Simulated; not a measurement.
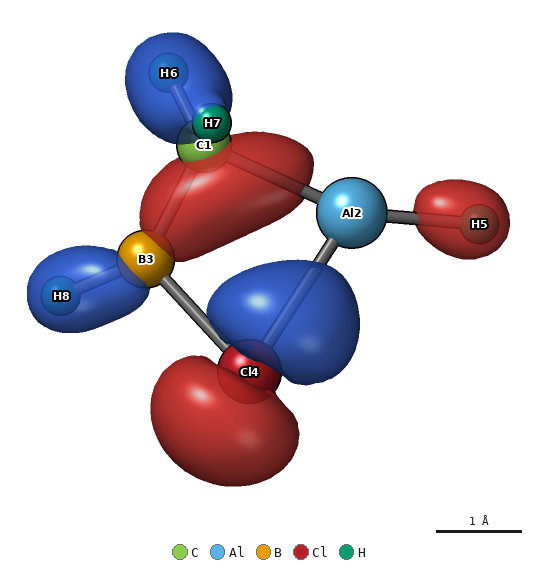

CH4AlBCl (charge +1). The HOMO−1 at ±0.15 Å⁻³ᐟ² (red and blue are the two phases), seen across its widest extent.

Geometry: r2SCAN-D4/def2-SVP.

All numbers below come from isolated molecule in a Gaussian basis; Kohn-Sham density functional theory, functional PBE0.

```xyz
8

C     0.2889    0.2121   -0.2487
Al   -0.3138    1.6887   -1.3558
B     0.8778   -0.5180   -1.4502
Cl    1.3030    0.7742   -2.7737
H    -1.1419    2.9223   -1.8182
H    -0.2844   -0.3590    0.4939
H     1.1175    0.7490    0.2716
H     0.9960   -1.6455   -1.8216
```

> Where does this orbital lie, and at what energy?

By Hirshfeld shares it lies mainly on Cl4 (about 45 %), C1 (about 20 %), Al2 (about 10 %) and B3 (about 10 %). Its energy is −15.28 eV.

The run behind this (8 atoms in its input) took 8.7 s of wall time on 2 threads of Intel Xeon Platinum 8259CL (Skylake/Cascade Lake). The host was shared with other jobs. The program was a development build.
